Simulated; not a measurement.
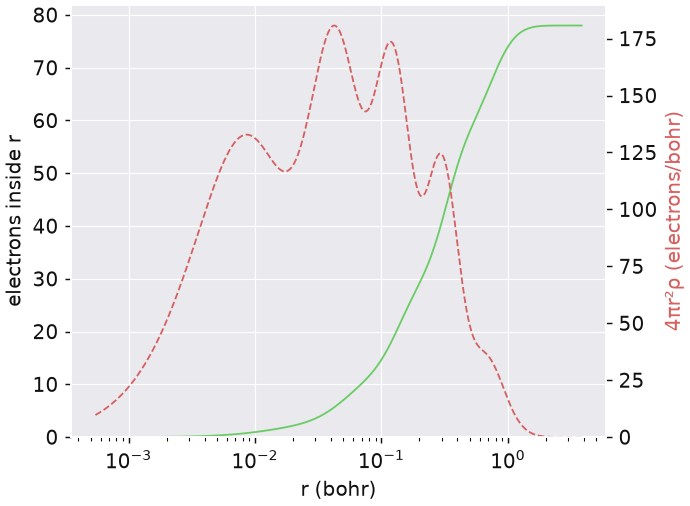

System: the uranium ion U¹⁴⁺, configuration [Xe] 4f14 5d9 6s1 (high spin). Computed with the in-house radial solver: scalar-relativistic Kohn-Sham, LDA (Slater exchange, Perdew-Wang correlation), spin-polarised, spherical densities, finite nucleus.

The plot shows the number of electrons inside radius r (solid) and the radial density 4πr²ρ (dashed).

Q: Describe it and give its main numbers.

Answer: The count levels off at 78 electrons. Half of them lie within 0.286 bohr, 90 % within 0.832 bohr and 99 % within 1.38 bohr. The radial density has minima at 0.0173, 0.0749 and 0.209 bohr, where the count stands at 1.8, 10.9 and 30.1; these part the shells that the density resolves.

The run behind this took 0.57 s on one thread (processor not recorded).
